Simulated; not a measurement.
# Formation energy of H_i in BAs

An H interstitial, placed behind an As atom, on its antibonding side (H_i) in BAs (F4̄3m), in a supercell of 54 atoms. The total energies were computed with PBEsol, at geometries from r²SCAN. Formation energies are given with chemical potentials of the pure elements. The solid line is the lowest formation energy, dotted lines continue each charge state, and the slope is the charge.

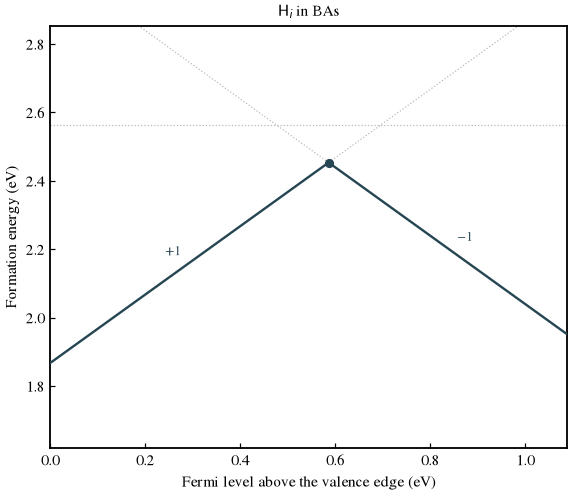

From the valence edge to the conduction edge the lowest charge state goes +1 → −1. The transition level is ε(+1/−1) = 0.59 eV, counted from the valence edge. 0 is never the lowest state: the defect goes from +1 straight to −1, which is called negative-U behaviour.

Charge states from +1 to −1 were run. Only this site was run; in some charge states another one may be lower. Charged states carry corrections for the periodic images and the potential's zero, of up to 0.24 eV. The gap of 1.09 eV is that of PBEsol, which is as a rule too small; with a hybrid functional levels can move by several tenths of an eV too. H is taken from the pure element. If one of its compounds is more stable under these conditions, the defect costs more, by the same amount in every charge state.

Wall times in the study that this comes from, which may hold more runs than are used here, all on 4 threads of Arm Neoverse V1, shared host:

| run | level | formula | atoms | charge | k-mesh | cutoff | wall time |
| --- | --- | --- | --- | --- | --- | --- | --- |
| SCF | PBEsol | B27As27H | 55 | -1 | 2×2×2 | 420 eV | 71 s |
| SCF | PBEsol, spin-polarised | B27As27H | 55 | 0 | 2×2×2 | 420 eV | 2.6 min |
| SCF | PBEsol | B27As27H | 55 | +1 | 2×2×2 | 420 eV | 67 s |
| SCF | PBEsol, spin-polarised | B27As27H | 55 | +1 | 2×2×2 | 420 eV | 2.4 min |
| SCF and bands | PBEsol | BAs | 2 | 0 | 6×6×6 | 420 eV | 2.1 s |
| place-levels (post-processing) | PBEsol | B27As27H | 55 | 0 | – | – | 0.25 s |

Each time is that of one step. Some steps read the files of earlier runs, which need not all be listed here.
